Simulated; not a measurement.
# Simulated STM of Ru(0001)-(2x2)-Sn, hcp site, part 2 of 3

Wanted: filled- and empty-state images of Ru(0001)-(2x2)-Sn, hcp site.

Plane-wave DFT, PBE-D3(BJ), built-in PAW (the session's first sound run).

So far, work function, upper face (eV): step 2 (relaxation) 4.51.

## Step 3: Band densities for the images

This step: plane-wave DFT, PBE-D3(BJ), built-in PAW; Tersoff-Hamann images.

In the Tersoff-Hamann model the current follows the density of the states between the Fermi level and the bias, at the tip's place. That density is a faint tail, so the mesh is dense, empty bands are added and converged tightly, and narrow windows give the spectrum.

input.yaml

```yaml
crystal:
  lattice:
    - [5.4, 0.0, 0.0]
    - [2.7, 4.6765371804, 0.0]
    - [0.0, 0.0, 25.8682389316]
  atoms:
    - { symbol: Ru, position: [0.3333333333, 0.3333333333, 0.3285882747] }
    - { symbol: Ru, position: [0.3333333333, 0.8333333333, 0.3285882747] }
    - { symbol: Ru, position: [0.8333333333, 0.3333333333, 0.3285882747] }
    - { symbol: Ru, position: [0.8333333333, 0.8333333333, 0.3285882747] }
    - { symbol: Ru, position: [0.0, 0.0, 0.4112533531] }
    - { symbol: Ru, position: [0.0, 0.5, 0.4112533531] }
    - { symbol: Ru, position: [0.5, 0.0, 0.4112533531] }
    - { symbol: Ru, position: [0.5, 0.5, 0.4112533531] }
    - { symbol: Ru, position: [0.3333333333, 0.3333333333, 0.494010031] }
    - { symbol: Ru, position: [0.332593603, 0.8337031985, 0.4932792319] }
    - { symbol: Ru, position: [0.8337031985, 0.332593603, 0.4932792319] }
    - { symbol: Ru, position: [0.8337031985, 0.8337031985, 0.4932792319] }
    - { symbol: Ru, position: [0.0, 0.0, 0.5742329051] }
    - { symbol: Ru, position: [-0.0138154932, 0.5069077466, 0.5743976212] }
    - { symbol: Ru, position: [0.5069077466, -0.0138154932, 0.5743976212] }
    - { symbol: Ru, position: [0.5069077466, 0.5069077466, 0.5743976212] }
    - { symbol: Sn, position: [0.3333333333, 0.3333333333, 0.6589204094] }
kpoints:
  mp_grid: { grid: [12, 12, 1] }
hamiltonian:
  xc: pbe
  dispersion: d3bj
scf:
  occupations: { method: fermi_dirac, width: 0.05 }
  convergence: { dr2_threshold: 1.0e-09 }
  n_extra_bands: 33
efield:
  axis: 3
  dipole_correction: true
  ramp_position: 0.97
  ramp_width: 0.06
output:
  band_densities:
    - { e_range: [-0.1, 0] }
    - { e_range: [-0.5, 0] }
    - { e_range: [-1.0, 0] }
    - { e_range: [0, 0.1] }
    - { e_range: [0, 0.5] }
    - { e_range: [0, 1.0] }
    - { e_range: [-2.0, -1.8] }
    - { e_range: [-1.8, -1.6] }
    - { e_range: [-1.6, -1.4] }
    - { e_range: [-1.4, -1.2] }
    - { e_range: [-1.2, -1.0] }
    - { e_range: [-1.0, -0.8] }
    - { e_range: [-0.8, -0.6] }
    - { e_range: [-0.6, -0.4] }
    - { e_range: [-0.4, -0.2] }
    - { e_range: [-0.2, 0.0] }
    - { e_range: [0.0, 0.2] }
    - { e_range: [0.2, 0.4] }
    - { e_range: [0.4, 0.6] }
    - { e_range: [0.6, 0.8] }
    - { e_range: [0.8, 1.0] }
    - { e_range: [1.0, 1.2] }
    - { e_range: [1.2, 1.4] }
    - { e_range: [1.4, 1.6] }
    - { e_range: [1.6, 1.8] }
    - { e_range: [1.8, 2.0] }
  band_residual_tolerance: 0.0001
  dos: { projected: true, e_range: [-5, 4] }
  write_potential: true
  write_density: true
  volumetric_format: npy
```

Launch:

```
> dft run input.yaml --threads 4 --pin off --max-ram 12288MiB --backend cpu --events-out ev --progress --plain --runs-dir out
```

Numbers of over 12 decimals in the logs are rounded to 6 here.

The program printed:

```text
[...]
Crystal: 17 atoms, lattice volume = 653.258 Å³
Basis set: ecut = 420 eV, 12681 PW (Γ)
Bands: 168, of which v1, the nominal top of the filled ones, is band 135 counted from 1 (134 counted from 0)
Symmetry: 6 space group operations
[...]
k-points: 19 of 144 (time reversal used)
[...]
SCF iter   1: F=—  HF=-100084.223302 eV  |F-HF|=—  |Δ(HF+E_count)|=         —  Δρ=1.32e-2  dr2=1.91e1  ethr=1.77e-3  p=0.161 e·Å  D=4.46e-2 V/Å  ΔV_dip=-1.15 eV  dr2_dipole=7.40e0  V_vac-E_F(+/−)=3.71/4.86 eV  ⟨swp⟩=7.6  Hψ=12691  notcnv=0  defer=119
[...]
SCF iter  12: F=-100083.909992 eV  HF=-100083.909992 eV  |F-HF|=3.35e-10  |Δ(HF+E_count)|=   4.19e-9  Δρ=1.43e-7  dr2=2.29e-10  ethr=1.00e-12  p=0.077 e·Å  D=2.13e-2 V/Å  ΔV_dip=-0.55 eV  dr2_dipole=2.58e-12  V_vac-E_F(+/−)=4.53/5.08 eV  ⟨swp⟩=19.8  Hψ=11356  notcnv=0
SCF 1 converged in 12 iterations: F = -100083.909992 eV  dr2 = 2.29e-10
[...]
NSCF: frozen V_eff on 19 k-points
efield: sawtooth ramp at fractional position 0.9700 (kept from the solve that this one continues, or follows in the run), width 0.0600; the density the first Hamiltonian is built on has a dipole p = 0.077 e·Å; the dipole correction subtracts the counter field D = 2.13e-2 V/Å, which shifts the + side's vacuum level by -0.55 eV against the − side's; the planar-averaged density in the ramp window peaks in size at 2.0e-6 e/Å³
[...]
SCF converged after 12 iterations
Free energy (F): -100083.909992 eV
[...]
Internal energy: -100083.746352 eV  (E = F + TS)
E sigma→0 (E₀):  -100083.828172 eV
Entropy (-TS):   -0.163640 eV (-9.626 meV/atom)
Fermi energy:    5.284062 eV
Dipole field:    D = 0.021256 V/Å  (p = 0.076738 e·Å, saw-weighted, corrected)
Work function:   Φ+ = 4.5280 eV   Φ− = 5.0778 eV
[...]
--- Band table (eV; the first three rows and the last of 19) ---
  k-point 0: bands = [... 131 lower, 5.5467, 5.8983, 5.8983, 6.2667, 6.2716, 6.2716, 6.4373, 6.4735, ... 29 higher]
  k-point 1: bands = [... 131 lower, 5.4577, 5.8006, 5.8487, 5.9092, 6.2543, 6.2650, 6.4474, 6.4804, ... 29 higher]
  k-point 2: bands = [... 131 lower, 5.3788, 5.5224, 5.6529, 5.7788, 5.9187, 5.9212, 6.1180, 6.2548, ... 29 higher]
  k-point 18: bands = [... 131 lower, 4.6742, 4.8401, 4.8709, 4.9221, 5.1366, 5.3584, 5.4768, 5.5727, ... 29 higher]
--- Band densities, each state counted as filled ---
  window                                       electrons  max residual (eV)  cut levels
  e_range: [-0.1, 0]                            2.152778             3.5e-6           0
  e_range: [-0.5, 0]                           10.194444             3.5e-6           0
  e_range: [-1, 0]                             18.500000             3.5e-6           0
  e_range: [0, 0.1]                             1.944444             1.1e-5           0
  e_range: [0, 0.5]                             9.444444             2.5e-5           0
  e_range: [0, 1]                              19.555556             4.8e-5           0
  e_range: [-2, -1.8]                           5.861111             1.4e-6           0
  e_range: [-1.8, -1.6]                         5.583333             1.6e-6           0
  e_range: [-1.6, -1.4]                         5.861111             1.4e-6           0
  e_range: [-1.4, -1.2]                         4.222222             1.4e-6           0
  e_range: [-1.2, -1]                           3.805556             2.0e-6           0
  e_range: [-1, -0.8]                           2.652778             1.4e-6           0
  e_range: [-0.8, -0.6]                         3.986111             1.6e-6           0
  e_range: [-0.6, -0.4]                         4.263889             1.6e-6           0
  e_range: [-0.4, -0.2]                         3.500000             1.4e-6           0
  e_range: [-0.2, 0]                            4.097222             3.5e-6           0
  e_range: [0, 0.2]                             4.125000             1.6e-5           0
  e_range: [0.2, 0.4]                           3.375000             2.2e-5           0
  e_range: [0.4, 0.6]                           2.805556             2.5e-5           0
  e_range: [0.6, 0.8]                           4.652778             4.8e-5           0
  e_range: [0.8, 1]                             4.597222             4.3e-5           0
  e_range: [1, 1.2]                             5.402778             2.4e-5           0
  e_range: [1.2, 1.4]                           5.680556             2.2e-5           0
  e_range: [1.4, 1.6]                           4.888889             2.0e-5           0
  e_range: [1.6, 1.8]                           4.319444             2.2e-5           0
  e_range: [1.8, 2]                             1.875000             4.9e-6           0
```

The job ended after 4.1 min (4 threads of Arm Neoverse V1, shared host; peak memory 3.8 GiB).

Numbers from this step:

* energy at zero smearing: -100083.8282 eV
* work function, upper face: 4.528 eV
* work function, lower face: 5.078 eV
* dipole along the normal: 0.07674 e·Å
* decay constant at -0.1 V: 1.161 Å⁻¹
* decay constant at -0.5 V: 1.164 Å⁻¹
* decay constant at -1 V: 1.183 Å⁻¹
* decay constant at +0.1 V: 1.114 Å⁻¹
* decay constant at +0.5 V: 1.124 Å⁻¹
* decay constant at +1 V: 1.076 Å⁻¹
* step between the vacuum levels: -0.5499 eV

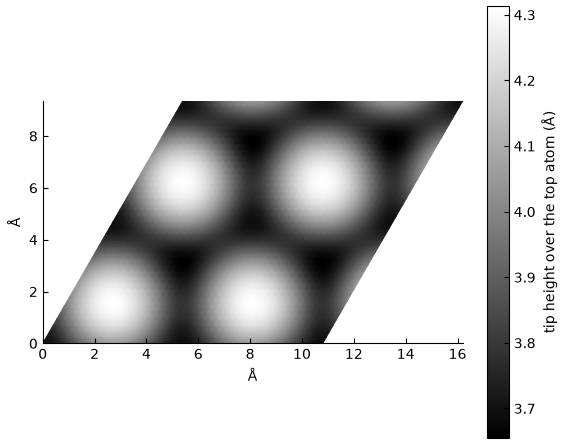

Tip height over the top atom over a1 and a2. Constant current at the density 3.533e-06 e/Å^3, sample bias +0.1 V. The cell is repeated, with its origin at the lower left corner.

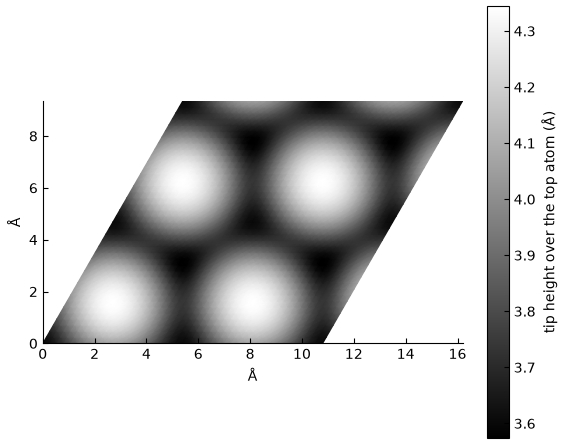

Tip height over the top atom over a1 and a2. Constant current at the density 9.233e-06 e/Å^3, sample bias +0.5 V. The cell is repeated, with its origin at the lower left corner.

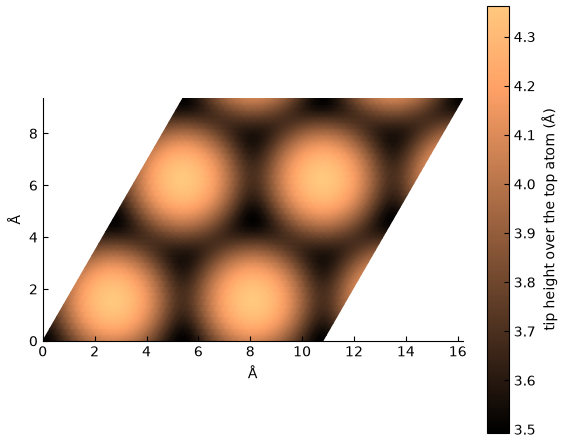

Tip height over the top atom over a1 and a2. Constant current at the density 3.848e-06 e/Å^3, sample bias -0.1 V. The cell is repeated, with its origin at the lower left corner.

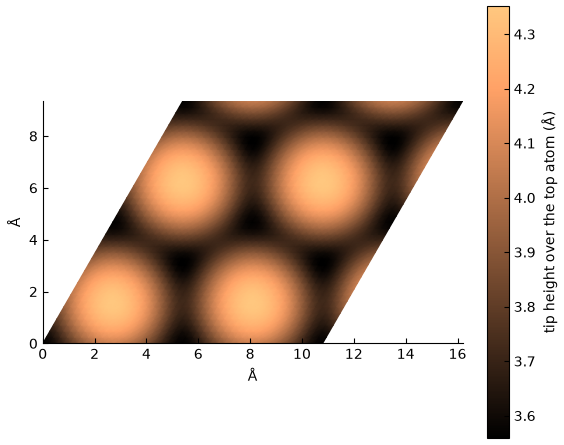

Tip height over the top atom over a1 and a2. Constant current at the density 1.544e-05 e/Å^3, sample bias -0.5 V. The cell is repeated, with its origin at the lower left corner.

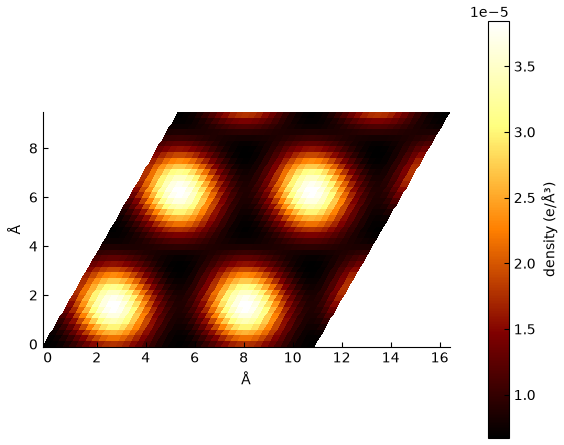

Density over a1 and a2. Constant height 4 Å over the top atom, sample bias -0.5 V. The cell is repeated, with its origin at the lower left corner.

Table of local density of states 4 A over the top atom by energy, zero at the Fermi level; values in e/(Å³ eV):

| energy (eV) | mean over the cell | over Sn (atom 17) | over Ru (atom 13) |
| --- | --- | --- | --- |
| -1.90 | 5.3e-6 | 1.7e-5 | 8.6e-7 |
| -1.70 | 6.6e-6 | 2.0e-5 | 1.5e-6 |
| -1.50 | 1.1e-5 | 2.8e-5 | 4.3e-6 |
| -1.30 | 7.6e-6 | 1.9e-5 | 3.3e-6 |
| -1.10 | 9.7e-6 | 2.6e-5 | 3.9e-6 |
| -0.90 | 8.0e-6 | 2.3e-5 | 2.4e-6 |
| -0.70 | 1.4e-5 | 3.5e-5 | 6.7e-6 |
| -0.50 | 2.0e-5 | 4.6e-5 | 1.0e-5 |
| -0.30 | 3.1e-5 | 7.3e-5 | 1.5e-5 |
| -0.10 | 3.4e-5 | 9.1e-5 | 1.2e-5 |
| -0.05 | 3.8e-5 | 9.9e-5 | 1.5e-5 |
| 0.05 | 3.5e-5 | 7.8e-5 | 2.0e-5 |
| 0.10 | 2.7e-5 | 6.1e-5 | 1.4e-5 |
| 0.30 | 1.2e-5 | 3.3e-5 | 4.3e-6 |
| 0.50 | 1.6e-5 | 3.2e-5 | 8.9e-6 |
| 0.70 | 4.0e-5 | 9.0e-5 | 2.0e-5 |
| 0.90 | 1.2e-5 | 2.7e-5 | 6.3e-6 |
| 1.10 | 2.3e-5 | 4.2e-5 | 1.5e-5 |
| 1.30 | 2.4e-5 | 4.3e-5 | 1.6e-5 |
| 1.50 | 3.8e-5 | 8.0e-5 | 2.1e-5 |
| 1.70 | 1.0e-4 | 1.7e-4 | 7.5e-5 |
| 1.90 | 8.2e-5 | 1.1e-4 | 7.2e-5 |

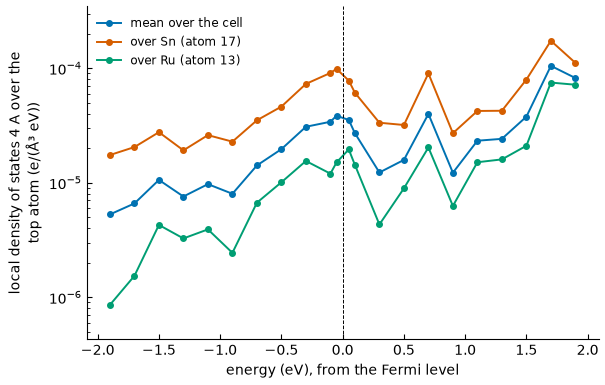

Local density of states 4 A over the top atom, plotted against energy.

States from -1 to 0 eV. Planar mean of the window's density against height over the top atom:

| height over the top atom (Å) | planar mean of the window's density (e/Å³) |
| --- | --- |
| 1.50 | 0.00587 |
| 1.75 | 0.00359 |
| 2.00 | 0.00212 |
| 2.25 | 0.00122 |
| 2.50 | 7.0e-4 |
| 2.75 | 4.0e-4 |
| 3.00 | 2.2e-4 |
| 3.25 | 1.2e-4 |
| 3.50 | 6.9e-5 |
| 3.75 | 3.9e-5 |
| 4.00 | 2.1e-5 |
| 4.25 | 1.2e-5 |
| 4.50 | 6.5e-6 |
| 4.75 | 3.6e-6 |
| 5.00 | 2.0e-6 |
| 5.25 | 1.1e-6 |
| 5.50 | 5.9e-7 |
| 5.75 | 3.3e-7 |
| 6.00 | 1.8e-7 |
| 6.25 | 1.0e-7 |
| 6.50 | 5.5e-8 |
| 6.75 | 3.1e-8 |
| 7.00 | 1.7e-8 |

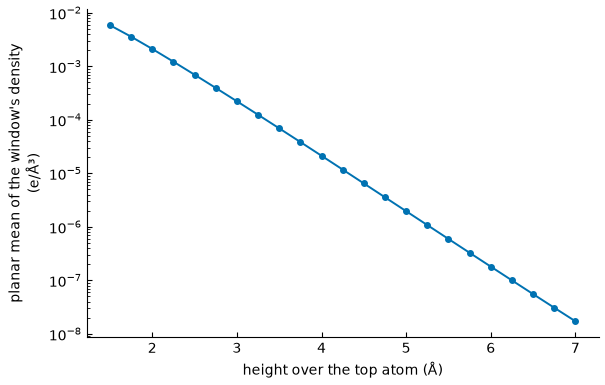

Planar mean of the window's density, plotted against height over the top atom.

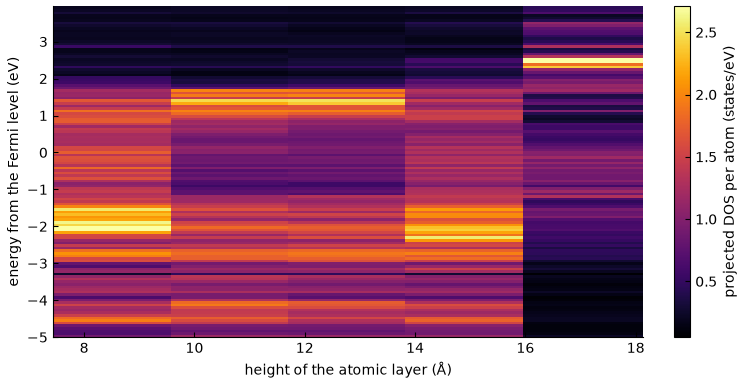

Projected DOS per atom over height of the atomic layer and energy from the Fermi level. Layers: Ru4 Ru4 Ru4 Ru4 Sn from below.

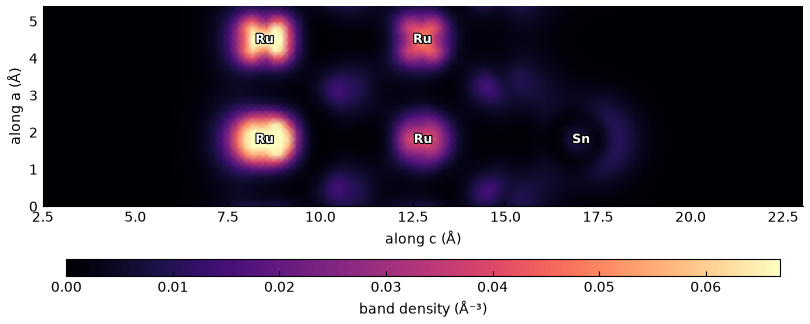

Band density in the ca plane at fractional y = 0.333, with atoms of Ru and Sn within 0.2 Å of it. The far vacuum is left out of the map.

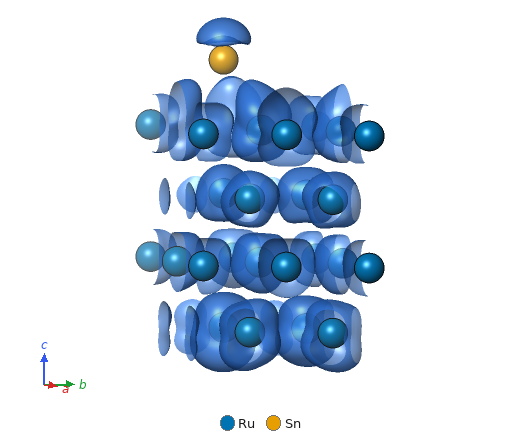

Surface of band density = 0.0075 Å⁻³, which holds about 70 % of the integral of its size.

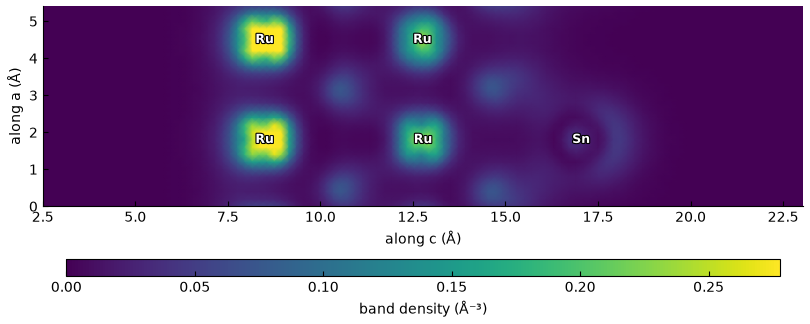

Band density in the ca plane at fractional y = 0.333, with atoms of Ru and Sn within 0.2 Å of it. The far vacuum is left out of the map.

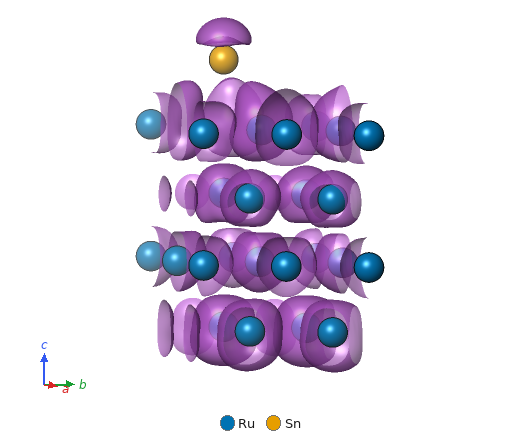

Surface of band density = 0.032 Å⁻³, which holds about 70 % of the integral of its size.

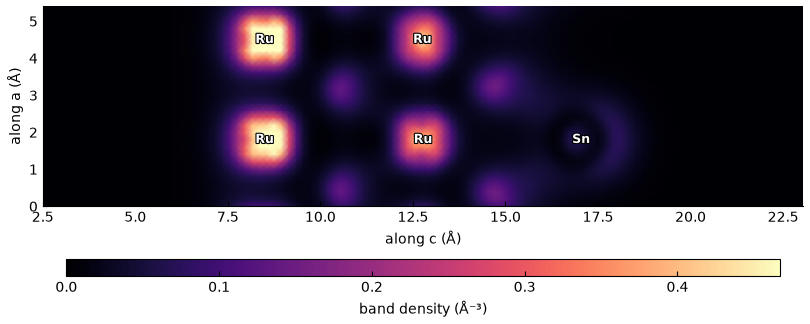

Band density in the ca plane at fractional y = 0.333, with atoms of Ru and Sn within 0.2 Å of it. The far vacuum is left out of the map.

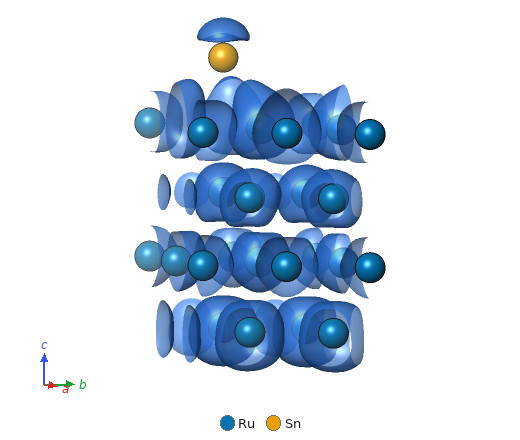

Surface of band density = 0.057 Å⁻³, which holds about 70 % of the integral of its size.

By hand: a state at energy E under a flat barrier decays with κ = 0.512 √(barrier in eV) Å⁻¹. For the window at +0.1 V the mean barrier is 4.53 − (+0.05) = 4.48 eV, so κ = 1.08 Å⁻¹ for states at the zone centre; the fit gives 1.11 Å⁻¹. It is larger, as for states with momentum along the surface, which decay faster.

Over the biases and setpoints the corrugation runs from 0.66 to 0.87 Å.

(Part 2 of 3 ends here.)

[Logs are printed without paths, hosts, clocks, repeated set-up lines and the standing remarks that a program may print on its own settings, such as how far it seeks lower states.]

[Hosts, paths, dates, database ids (printed as entryN), source tags and the programs' standing remarks are cut or masked in the printed files.]
